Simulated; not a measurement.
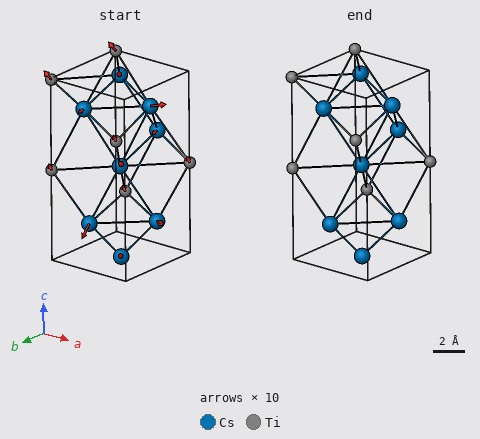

The structure of crystalline Cs₃Ti (built on the Cu3Au (L1_2)_221 type) (coarse preliminary run) before (left) and after (right) a relaxation, at one scale. The red arrows give the displacements (the part carried along by the change of the cell is left out), 10 times their true length.

A ball-and-stick model of the cell of the calculation, seen from a free direction.

The calculation used an electronic-structure code, DFT PBE, scalar-relativistic, plane waves, PAW.

Input file:
```yaml
crystal:
  lattice:
    - [-0.0320594365, 6.2946170991, -0.0434167017]
    - [-0.047849532, -0.0434167017, 6.6721817545]
    - [12.8375821647, -0.064118873, -0.095699064]
  atoms:
    - { symbol: Cs, position: [0.5069797812, 0.5059004356, 0.0009131008] }
    - { symbol: Cs, position: [0.4932978189, 0.4979245407, 0.4960803299] }
    - { symbol: Cs, position: [-0.0123072304, 0.4949781757, 0.2500733621] }
    - { symbol: Cs, position: [0.0039135064, 0.4953386426, 0.7526635147] }
    - { symbol: Cs, position: [0.5018226478, -0.011846953, 0.2583308137] }
    - { symbol: Cs, position: [0.4895520121, 0.0173429192, 0.7500856487] }
    - { symbol: Ti, position: [0.0143776741, 0.0030632297, -0.0037870728] }
    - { symbol: Ti, position: [0.00236379, -0.0027009906, 0.4956403029] }
basis:
  ecutwfc: 420
kpoints:
  mp_grid: { grid: [4, 4, 2] }
hamiltonian:
  xc: pbe
scf:
  occupations: { method: gaussian, width: 0.1 }
output:
  forces: true
  stress: true
  eigenvalues: true
relax:
  adjacent_minimum: "off"
  f_tol: 0.015
  max_steps: 120
  cell: { stress_tol: 0.15 }
```

Command:
```bash
dft run input.yaml --threads 1 --pin off --max-ram 2560MiB --backend cpu --events-out ev --progress --plain --runs-dir out
```

Describe what moved and what it gained.

Answer. The run was cut off at its time limit before the relaxation converged, so the last structure is only a point on the way. The largest moves relative to the cell, 0.12 Å, are those of Cs5 and Cs6. Cs6 goes along [1 −2 0]. By element the largest moves are Cs 0.12 Å, Ti 0.09 Å. Cell: a 6.295 → 6.379 Å (+1.3 %), b 6.672 → 6.572 Å (−1.5 %), c 12.838 → 12.927 Å (+0.7 %), α 90.8° → 90.2°, β 90.6° → 90.1°, γ 90.8° → 90.2°. Volume +0.5 %. Near-neighbour distances that change, for instance: Cs4–Cs6 4.787 → 4.599 Å, Cs1–Cs5 4.816 → 4.639 Å, Cs5–Ti8 4.360 → 4.519 Å, Cs6–Ti7 4.374 → 4.528 Å. The space group stays P1 (No. 1). The energy falls by 4.2 meV per atom in 2 geometry steps. Largest force component: 0.11 eV/Å at the start, 0.0076 eV/Å at the end. Pressure: 0.03 GPa at the start and 0.00 GPa at the end.

Cost: the PBE cell relaxation behind this (8 atoms in its input) was stopped at its time limit after 8.2 min of wall time on one thread of Arm Neoverse N1, with a peak memory of 0.84 GiB. The host was shared, so the time is rough. The program was a development build.
